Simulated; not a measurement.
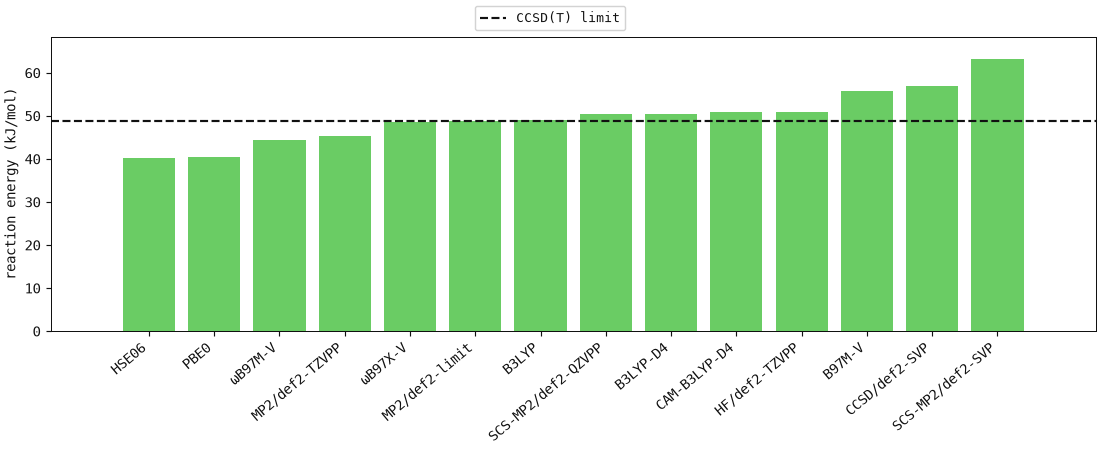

Electronic reaction energy of C₂H₇InO₂ (C[O][InH][O]C) + CH₄ (C) → C₂H₇InO (C[O][InH][CH3]) + CH₄O (CO) (SMILES in brackets) at several levels (functionals in def2-TZVPP unless a basis is named), isolated molecules at PBE0-D4 triple-zeta geometries, minima by their frequencies, no zero-point or thermal terms. The line is frozen-core CCSD(T) at the basis limit (MP2 extrapolated from triple and quadruple zeta, plus CCSD(T) less MP2 in a smaller set). No dispersion term is added to HSE06, PBE0 and B3LYP. The distance of MP2/def2-TZVPP, SCS-MP2/def2-QZVPP, CCSD/def2-SVP and SCS-MP2/def2-SVP to the limit includes basis error. Core potentials past Kr.

Question: What range do the values span, the line included?

Answer: From 40.2 kJ/mol (HSE06) to 63.2 kJ/mol (SCS-MP2/def2-SVP).

Question: What do zero-point energy and temperature add?

Answer: Zero-point change 2.7 kJ/mol; at 298.15 K and 1 bar the CCSD(T) limit plus thermal terms gives an enthalpy of reaction of 49.4 and a free energy of 45.4 kJ/mol (harmonic PBE0-D4 modes, ideal gas).

Note: outer-core shells are correlated without core-valence functions, which makes the correlated values less sure; spin-orbit coupling is left out, and with In it can shift these values; one conformer of each flexible molecule.
